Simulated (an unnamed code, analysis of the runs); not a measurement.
# linear Pd-F chain: one bond drawn out, part 3 of 5

Wanted: the passage from contact to tunnelling in a linear Pd-F chain.

unnamed code; DFT PBE, plane waves, PAW; relaxation of a chain's period (the session's first sound run).

So far, conductance of the junction (G₀): step 4 (transmission between the leads, stretch of the bond -0.2 Å) 1.39. Also slowest decay in the lead at the energy nearest the Fermi level (Å⁻¹): step 3 (the wire at its relaxed period) 0.285.

### 5. Transmission, stretch of the bond 0.3 Å

Level of this step: DFT PBE, plane waves, PAW; transmission of a junction in a chain (unnamed code).

The bond is now opened by 0.3 Å, the other bonds kept.

The cell differs from the one that the last finished run ended in (c 31.876 → 32.376 Å).

Contents of input.yaml:

```yaml
crystal:
  lattice:
    - [7.5, 0.0, 0.0]
    - [0.0, 7.5, 0.0]
    - [0.0, 0.0, 32.3760527331]
  atoms:
    - { symbol: Pd, position: [0.5, 0.5, 0.0], spin: 0.58 }
    - { symbol: F, position: [0.5, 0.5, 0.061920868], spin: 0.12 }
    - { symbol: Pd, position: [0.5, 0.5, 0.123841737], spin: 0.58 }
    - { symbol: F, position: [0.5, 0.5, 0.185762605], spin: 0.12 }
    - { symbol: Pd, position: [0.5, 0.5, 0.247683473], spin: 0.58 }
    - { symbol: F, position: [0.5, 0.5, 0.309604341], spin: 0.12 }
    - { symbol: Pd, position: [0.5, 0.5, 0.37152521], spin: 0.58 }
    - { symbol: F, position: [0.5, 0.5, 0.433446078], spin: 0.12 }
    - { symbol: Pd, position: [0.5, 0.5, 0.504633054], spin: 0.58 }
    - { symbol: F, position: [0.5, 0.5, 0.566553922], spin: 0.12 }
    - { symbol: Pd, position: [0.5, 0.5, 0.62847479], spin: 0.58 }
    - { symbol: F, position: [0.5, 0.5, 0.690395659], spin: 0.12 }
    - { symbol: Pd, position: [0.5, 0.5, 0.752316527], spin: 0.58 }
    - { symbol: F, position: [0.5, 0.5, 0.814237395], spin: 0.12 }
    - { symbol: Pd, position: [0.5, 0.5, 0.876158263], spin: 0.58 }
    - { symbol: F, position: [0.5, 0.5, 0.938079132], spin: 0.12 }
magnetization:
  spin_polarized: true
kpoints:
  mp_grid: { grid: [1, 1, 4] }
scf:
  occupations: { method: fermi_dirac, width: 0.05 }
hamiltonian:
  xc: pbe
output:
  transmission:
    e_range: [-2, 2]
    de: 0.035
    kmesh: [1, 1]
    reduced_basis: true
    leads: [[14, 0]]
  dos: { projected: true, e_range: [-4, 3] }
  write_potential: true
  write_density: true
  volumetric_format: npy
```

Started as:

```sh
> dft run input.yaml --threads 4 --pin off --max-ram 8192MiB --backend cpu --events-out ev --progress --plain --runs-dir out
```

Numbers of over 12 decimals in the logs are rounded to 6 here.

Log:

```text
[...]
Crystal: 16 atoms, lattice volume = 1821.153 Å³
Basis set: ecut = 420 eV, 35573 PW (Γ)
Bands: 124, of which v1, the nominal top of the filled ones, is band 100 counted from 1 (99 counted from 0)
Symmetry: 8 space group operations
[...]
k-points: 3 of 4 (time reversal used)
[...]
Starting moments: Σ|m| = 5.6 μB on 16 of 16 sites
[...]
SCF iter   1: F=—  HF=-62246.422789 eV  |F-HF|=—  |Δ(HF+E_count)|=         —  Δρ=3.47e-2 (↑2.71e-2 ↓3.47e-2)  dr2=7.63e1  dr2_m=8.00e-1  M=7.440 μB ∫|m|=7.490 μB  β_m=0.30  ethr=3.10e-3  ⟨swp⟩=6.3  Hψ=2951  notcnv=0
[...]
SCF iter  15: F=—  HF=-62228.741421 eV  |F-HF|=—  |Δ(HF+E_count)|=   3.05e-3  Δρ=2.45e-3 (↑9.91e-4 ↓2.45e-3)  dr2=8.63e-1  dr2_m=9.41e-3  M=7.973 μB ∫|m|=7.985 μB  β_m=0.30  ethr=3.27e-5  ⟨swp⟩=1.0  Hψ=658  notcnv=0  defer=86
[...]
spin-set hold released at iteration 15 (site moments' squared step at or under half its running peak, from the soft ceiling on): the magnetisation degrees of freedom join the quasi-Newton model from the next iteration; the mixer history was flushed
SCF iter  16: F=—  HF=-62228.731765 eV  |F-HF|=—  |Δ(HF+E_count)|=   9.66e-3  Δρ=1.64e-3 (↑1.13e-3 ↓1.64e-3)  dr2=5.73e-1  dr2_m=1.38e-3  M=7.975 μB ∫|m|=7.987 μB  β_m=0.56  ethr=3.27e-5  ⟨swp⟩=2.0  Hψ=692  notcnv=0  defer=86
[...]
SCF iter  32: F=-62228.729294 eV  HF=-62228.729294 eV  |F-HF|=5.14e-8  |Δ(HF+E_count)|=   1.29e-8  Δρ=9.38e-7 (↑9.38e-7 ↓8.99e-7)  dr2=5.45e-8  dr2_m=4.51e-9  M=7.978 μB ∫|m|=7.990 μB  ethr=5.00e-11  ⟨swp⟩=13.7  Hψ=2981  notcnv=0
SCF 1 converged in 32 iterations: F = -62228.729294 eV  dr2 = 5.45e-8
[...]
transmission: 80 of 480 steps passed
transmission: 120 of 480 steps passed
[...]
transmission: 480 of 480 steps passed
[...]
SCF converged after 32 iterations
Magnetization: 7.9777 μB (103.9889 up, 96.0111 down)
Absolute magnetization: 7.9901 μB (∫|ρ↑−ρ↓|, with the PAW one-centre terms)
[...]
Per-site moments (μB) at R_I (Å): [(0.574458, 0.826961), (0.116786, 0.826961), (0.576039, 0.826961), (0.121099, 0.826961), (0.580935, 0.826961), (0.123233, 0.826961), (0.610665, 0.826961), (0.095653, 0.826961), (0.544465, 0.826961), (0.119870, 0.826961), (0.573255, 0.826961), (0.118956, 0.826961), (0.577836, 0.826961), (0.118500, 0.826961), (0.574458, 0.826961), (0.117779, 0.826961)]
Free energy (F): -62228.729294 eV
[...]
Internal energy: -62228.543251 eV  (E = F + TS)
E sigma→0 (E₀):  -62228.636273 eV
Entropy (-TS):   -0.186043 eV (-11.628 meV/atom)
Fermi energy:    -3.294051 eV
[...]
--- Band table (eV; the first three rows and the last of 6) ---
  k-point 0 ↑: bands = [... 96 lower, -3.8194, -3.8098, -3.8098, -3.6721, -3.6721, -3.6510, -3.6141, -3.5372, ... 20 higher]
  k-point 1 ↑: bands = [... 96 lower, -3.8279, -3.7541, -3.7541, -3.6839, -3.6813, -3.6813, -3.5911, -3.5419, ... 20 higher]
  k-point 2 ↑: bands = [... 96 lower, -3.7806, -3.7202, -3.7133, -3.7133, -3.7049, -3.7049, -3.5733, -3.5499, ... 20 higher]
  k-point 2 ↓: bands = [... 96 lower, -3.2127, -3.2127, -3.1874, -3.1874, -3.0985, -3.0659, -2.9128, -2.9111, ... 20 higher]
--- Transmission ---
  basis      : 497 plane waves across, 40 finite elements along
  points     : 1, standing for a mesh of 1 x 1
[...]
filled         : 12.1 meV under the level at which it is neutral
    channels       : 0.000000e0 up, 3.000000e0 down
[...]
slowest decay  : 0.2824 /Å at (0.0000, 0.0000)
  junction   : crystal 0 to crystal 0, 1.70 to 30.07 Å
    transmission   : 0.000000e0 up, 2.482052e0 down
[...]
conductance    : 1.6844e14 S/m² at 300 K (1.6531e14 on every other energy)
[...]
resistance     : 1.0867e-3 Ω µm² beyond half of each lead's own
```

The job ended after 2.1 min (4 threads of Arm Neoverse V2, shared host; peak memory 4 GiB; 7.6 min of CPU time).

Numbers from this step:

```yaml
energy_at_zero_smearing: -62228.6363 eV
total_moment: 7.978 μB
absolute_moment: 7.990 μB
transmission_at_the_energy_nearest_the_fermi_level_spin_down: 2.482
step_of_the_lead_s_hamiltonian: 16.9 meV
conductance_of_the_lead_as_this_run_defines_it: 1.497 G₀
slowest_decay_in_the_lead_at_the_energy_nearest_the_fermi_level: 0.2824 Å⁻¹
conductance_of_the_junction: 1.223 G₀
```

Transmission against energy, zero at the Fermi level:

```
energy (eV)  spin up  spin down
    -2.0000        0          0
    -1.7550        0          0
    -1.5100        0          0
    -1.2650     1.86          0
    -0.9850     2.50          0
    -0.7400     2.72       1.29
    -0.6350     2.75       1.58
    -0.4950     2.64       2.28
    -0.2500    0.303       2.29
    -0.0050        0       2.48
     0.2400        0      0.878
     0.4850        0          0
     0.7650        0          0
     1.0100        0          0
     1.2550        0          0
     1.5000        0          0
     1.7450        0          0
```

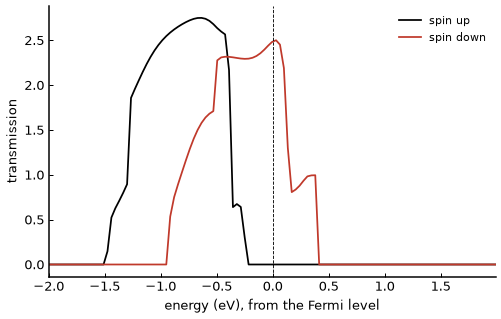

Transmission against energy.

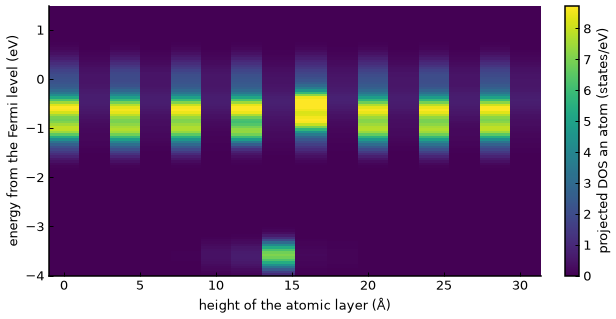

Projected DOS an atom over height of the atomic layer and energy from the Fermi level. Layers: Pd F Pd F Pd F Pd F Pd F Pd F Pd F Pd F (hydrogen named only where alone); broadened by a Gaussian of 0.15 eV, since few k-points sample the long cell.

Site moment by atom:

```
atom  site moment (μB)
 Pd1             0.574
  F2             0.117
 Pd3             0.576
  F4             0.121
 Pd5             0.581
  F6             0.123
 Pd7             0.611
  F8             0.096
 Pd9             0.544
 F10             0.120
Pd11             0.573
 F12             0.119
Pd13             0.578
 F14             0.119
Pd15             0.574
 F16             0.118
```

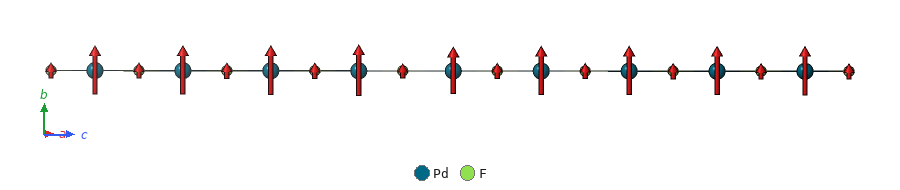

Site moment as arrows, the longest 0.611 μB. Up and down stand for the sign. Arrows give size and sign along the axis of quantisation, drawn up and down the page. Each arrow also spans its atom, so small moments look longer than they are. Some periodic images of atoms are drawn too.

The conductance is 1.22 G₀, with 0 spin-up and 3 spin-down channels open in the lead. The conductance is 0.88 times that of the last run that gave one. The lead's Hamiltonian steps by 16.9 meV, which the program lets pass, though it counts in the error estimate.

### 6. Landauer integrals

This step: Landauer integrals over the computed T(E), interpolated linearly between its energies (analysis of the runs above).

Conductance and thermopower are moments of T(E) over the thermal window; sliding the window along E stands for a gate that leaves T(E) rigid.

Numbers from this step:

* conductance at 300 K, interpolated from T(E): 1.220 G₀
* thermopower at 300 K: 2.502 μV/K
* Lorenz number over L0: 0.9230
* spin polarisation of the transmission: -100 %

T(E) held rigid; rough near sharp steps of T(E). Conductance at 300 K against shift of the leads' level:

```
shift of the leads' level (eV)  conductance at 300 K (G₀)
                        -1.550                     0.0136
                        -1.450                      0.188
                        -1.300                      0.596
                        -1.200                       1.00
                        -1.050                       1.20
                        -0.950                       1.38
                        -0.850                       1.74
                        -0.700                       2.07
                        -0.600                       2.18
                        -0.450                       2.35
                        -0.350                       1.72
                        -0.200                       1.20
                        -0.100                       1.19
                         0.000                       1.22
                         0.150                      0.649
                         0.250                      0.456
                         0.400                      0.236
                         0.500                    0.00992
```

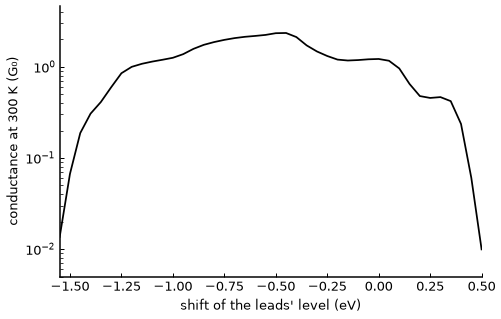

Conductance at 300 K against shift of the leads' level.

T(E) held rigid; rough near sharp steps of T(E). Thermopower at 300 K against shift of the leads' level:

```
shift of the leads' level (eV)  thermopower at 300 K (μV/K)
                        -1.550                         -327
                        -1.450                        -97.2
                        -1.300                        -56.2
                        -1.200                        -16.2
                        -1.050                        -7.10
                        -0.950                        -17.2
                        -0.850                        -12.1
                        -0.700                        -5.67
                        -0.600                        -3.33
                        -0.450                         6.38
                        -0.350                         27.9
                        -0.200                         8.49
                        -0.100                        -2.14
                         0.000                         2.50
                         0.150                         55.8
                         0.250                         2.12
                         0.400                          121
                         0.500                          415
```

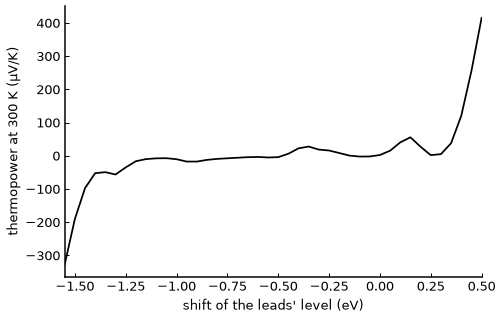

Thermopower at 300 K, plotted against shift of the leads' level.

The two levels move by half the bias each and T(E) is held rigid. Table of current from the zero-bias T(E) by bias:

```
bias (V)  current from the zero-bias T(E) (μA)
   0.000                                     0
   0.100                                  9.38
   0.200                                  18.2
   0.300                                  25.9
   0.400                                  32.6
   0.500                                  39.2
   0.600                                  46.4
   0.700                                  54.3
   0.800                                  63.0
   0.900                                  72.3
   1.000                                  81.6
   1.100                                  90.5
   1.200                                  99.0
   1.300                                   107
   1.400                                   116
   1.500                                   123
   1.600                                   131
   1.700                                   138
   1.800                                   144
   1.900                                   150
   2.000                                   155
```

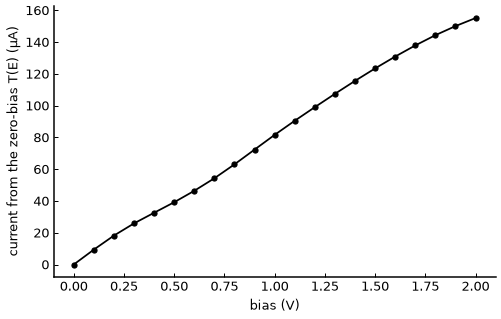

Current from the zero-bias T(E), plotted against bias.

By hand, Mott's formula: S = −(π²k²T/3e) d ln T/dE, and π²k²T/3e = 7.33 μV/K × eV at 300 K. The computed T is 2.40 at -0.075 eV and 2.45 at +0.065 eV (both spins added), so d ln T/dE ≈ 0.165 per eV and S ≈ -1.21 μV/K, against 2.50 from the integrals. The signs differ: ln T is not straight over the thermal window, so the sign is not firm.

The thermopower is 2.50 μV/K. The Lorenz ratio is 0.92, where the Wiedemann-Franz law gives 1. Moving the level by up to 0.1 eV either way gives -2.1 to 41 μV/K.

### 7. The open system, stretch of the bond 0.7 Å

This step: DFT PBE, plane waves, PAW; transmission of a junction in a chain (unnamed code).

The bond is now opened by 0.7 Å, the other bonds kept.

The cell differs from the one that the last finished run ended in (c 32.376 → 32.776 Å).

input.yaml, the sections that differ from step 5:

```yaml
crystal:
  lattice:
    - [7.5, 0.0, 0.0]
    - [0.0, 7.5, 0.0]
    - [0.0, 0.0, 32.7760527331]
  atoms:
    - { symbol: Pd, position: [0.5, 0.5, 0.0], spin: 0.58 }
    - { symbol: F, position: [0.5, 0.5, 0.061165184], spin: 0.12 }
    - { symbol: Pd, position: [0.5, 0.5, 0.122330368], spin: 0.58 }
    - { symbol: F, position: [0.5, 0.5, 0.183495552], spin: 0.12 }
    - { symbol: Pd, position: [0.5, 0.5, 0.244660736], spin: 0.58 }
    - { symbol: F, position: [0.5, 0.5, 0.30582592], spin: 0.12 }
    - { symbol: Pd, position: [0.5, 0.5, 0.366991104], spin: 0.58 }
    - { symbol: F, position: [0.5, 0.5, 0.428156288], spin: 0.12 }
    - { symbol: Pd, position: [0.5, 0.5, 0.510678528], spin: 0.58 }
    - { symbol: F, position: [0.5, 0.5, 0.571843712], spin: 0.12 }
    - { symbol: Pd, position: [0.5, 0.5, 0.633008896], spin: 0.58 }
    - { symbol: F, position: [0.5, 0.5, 0.69417408], spin: 0.12 }
    - { symbol: Pd, position: [0.5, 0.5, 0.755339264], spin: 0.58 }
    - { symbol: F, position: [0.5, 0.5, 0.816504448], spin: 0.12 }
    - { symbol: Pd, position: [0.5, 0.5, 0.877669632], spin: 0.58 }
    - { symbol: F, position: [0.5, 0.5, 0.938834816], spin: 0.12 }
# magnetization, kpoints, scf, hamiltonian, output: as in step 5
```

Log:

```text
[...]
Crystal: 16 atoms, lattice volume = 1843.653 Å³
Basis set: ecut = 420 eV, 36109 PW (Γ)
Bands: 124, of which v1, the nominal top of the filled ones, is band 100 counted from 1 (99 counted from 0)
Symmetry: 8 space group operations
[...]
k-points: 3 of 4 (time reversal used)
[...]
Starting moments: Σ|m| = 5.6 μB on 16 of 16 sites
[...]
filled         : 15.8 meV under the level at which it is neutral
    channels       : 0.000000e0 up, 3.000000e0 down
[...]
slowest decay  : 0.2805 /Å at (0.0000, 0.0000)
  junction   : crystal 0 to crystal 0, 1.70 to 30.47 Å
    transmission   : 0.000000e0 up, 1.150585e0 down
[...]
conductance    : 7.5700e13 S/m² at 300 K (7.5607e13 on every other energy)
[...]
resistance     : 8.3611e-3 Ω µm² beyond half of each lead's own
[key lines of the parts left out:]
SCF converged after 36 iterations
Magnetization: 7.9789 μB (103.9894 up, 96.0106 down)
Free energy (F): -62228.281044 eV
Fermi energy:    -3.334182 eV
```

It took 2.3 min on 4 threads; peak memory 4.1 GiB.

The conductance is 0.550 G₀, with 0 spin-up and 3 spin-down channels open in the lead. The conductance is 0.45 times that of the last run that gave one. The lead's Hamiltonian steps by 28.5 meV, which the program calls too much for a lead. The largest term of the program's error estimate is 9 %.

### 8. Transmission between the leads, stretch of the bond 1.2 Å

The bond is now opened by 1.2 Å, the other bonds kept.

The cell differs from the one that the last finished run ended in (c 32.776 → 33.276 Å).

input.yaml, the sections that differ from step 7:

```yaml
crystal:
  lattice:
    - [7.5, 0.0, 0.0]
    - [0.0, 7.5, 0.0]
    - [0.0, 0.0, 33.2760527331]
  atoms:
    - { symbol: Pd, position: [0.5, 0.5, 0.0], spin: 0.58 }
    - { symbol: F, position: [0.5, 0.5, 0.060246127], spin: 0.12 }
    - { symbol: Pd, position: [0.5, 0.5, 0.120492254], spin: 0.58 }
    - { symbol: F, position: [0.5, 0.5, 0.180738381], spin: 0.12 }
    - { symbol: Pd, position: [0.5, 0.5, 0.240984508], spin: 0.58 }
    - { symbol: F, position: [0.5, 0.5, 0.301230635], spin: 0.12 }
    - { symbol: Pd, position: [0.5, 0.5, 0.361476761], spin: 0.58 }
    - { symbol: F, position: [0.5, 0.5, 0.421722888], spin: 0.12 }
    - { symbol: Pd, position: [0.5, 0.5, 0.518030985], spin: 0.58 }
    - { symbol: F, position: [0.5, 0.5, 0.578277112], spin: 0.12 }
    - { symbol: Pd, position: [0.5, 0.5, 0.638523239], spin: 0.58 }
    - { symbol: F, position: [0.5, 0.5, 0.698769365], spin: 0.12 }
    - { symbol: Pd, position: [0.5, 0.5, 0.759015492], spin: 0.58 }
    - { symbol: F, position: [0.5, 0.5, 0.819261619], spin: 0.12 }
    - { symbol: Pd, position: [0.5, 0.5, 0.879507746], spin: 0.58 }
    - { symbol: F, position: [0.5, 0.5, 0.939753873], spin: 0.12 }
# magnetization, kpoints, scf, hamiltonian, output: as in step 7
```

Log:

```text
[...]
Crystal: 16 atoms, lattice volume = 1871.778 Å³
Basis set: ecut = 420 eV, 36599 PW (Γ)
Bands: 124, of which v1, the nominal top of the filled ones, is band 100 counted from 1 (99 counted from 0)
Symmetry: 8 space group operations
[...]
k-points: 3 of 4 (time reversal used)
[...]
Starting moments: Σ|m| = 5.6 μB on 16 of 16 sites
[...]
filled         : 17.3 meV under the level at which it is neutral
    channels       : 0.000000e0 up, 3.000000e0 down
[...]
slowest decay  : 0.2796 /Å at (0.0000, 0.0000)
  junction   : crystal 0 to crystal 0, 1.70 to 30.97 Å
    transmission   : 0.000000e0 up, 2.778650e-1 down
[...]
conductance    : 1.7979e13 S/m² at 300 K (1.7978e13 on every other energy)
[...]
resistance     : 5.0772e-2 Ω µm² beyond half of each lead's own
[key lines of the parts left out:]
SCF converged after 80 iterations
Magnetization: 7.9790 μB (103.9895 up, 96.0105 down)
Free energy (F): -62227.953422 eV
Fermi energy:    -3.374045 eV
```

It took 11 min on 4 threads; peak memory 5.1 GiB.

The conductance is 0.131 G₀, with 0 spin-up and 3 spin-down channels open in the lead. The conductance is 0.24 times that of the last run that gave one. The lead's Hamiltonian steps by 33.0 meV, which the program calls too much for a lead. The largest term of the program's error estimate is 13 %.

[end of part 3 of 5]

[Logs are printed without paths, hosts, clocks, repeated set-up lines and the standing remarks that a program may print on its own settings, such as how far it seeks lower states.]

[Hosts, paths, dates, database ids (printed as entryN), source tags and the programs' standing remarks are cut or masked in the printed files.]
